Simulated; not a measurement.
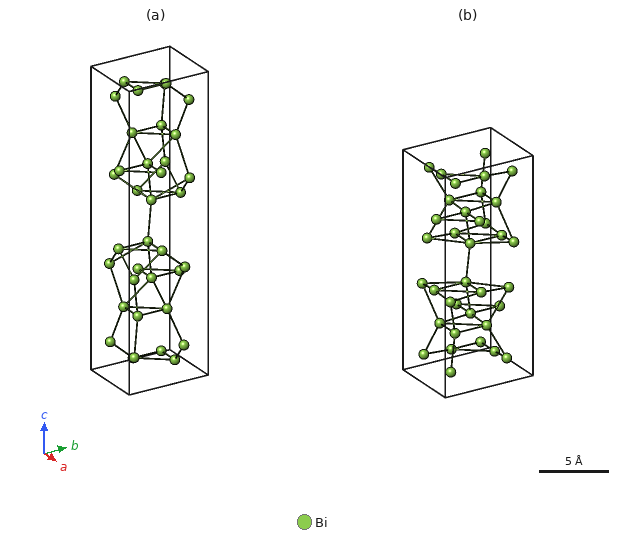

The structure of crystalline Bi (built on the alpha-boron_166 type) before (left) and after (right) a relaxation, at one scale.

A ball-and-stick model of the conventional cell (3 times the calculation's cell), seen slightly off an axis. Lengths and directions refer to the drawn axes.

Case: alpha-boron type (R-3m, No. 166).

Theory: DFT PBEsol, scalar-relativistic, plane waves, PAW. (plane-wave cutoff 420 eV; k-point mesh 6 × 6 × 6; occupations gaussian; smearing width 0.1 eV; no spin polarisation; cell and atoms relaxed; force threshold 0.01 eV/Å; at most 80 steps)

Describe what moved and what it gained.

Answer. After 16 accepted moves (18 points after the start) the energy has fallen by 118 meV per atom. The largest force component goes from 0.071 to 0.0027 eV/Å. The pressure goes from −0.10 to 0.01 GPa. The SCF was repeated twice at an unchanged geometry on a basis and grid sized afresh for the cell, which shifted the energy by 1.1 meV per atom at most. The largest moves relative to the cell, 0.80 Å, are those of Bi atoms. The drawn cell changes as follows: a = b 8.769 → 9.730 Å (+11.0 %), c 22.843 → 16.563 Å (−27.5 %); the volume changes by −10.7 %. Among the contacts that change: Bi–Bi 3.254 → 3.521 Å, Bi–Bi 3.121 → 3.239 Å, Bi–Bi 3.124 → 3.008 Å, Bi–Bi 3.340 → 3.231 Å. Bond angles that change, for instance: Bi–Bi–Bi 116.3° → 170.8°, Bi–Bi–Bi 100.7° → 66.9°, Bi–Bi–Bi 148.2° → 175.4°. The space group stays R-3m (No. 166). The run took of the order of 20 core-minutes on a shared host.
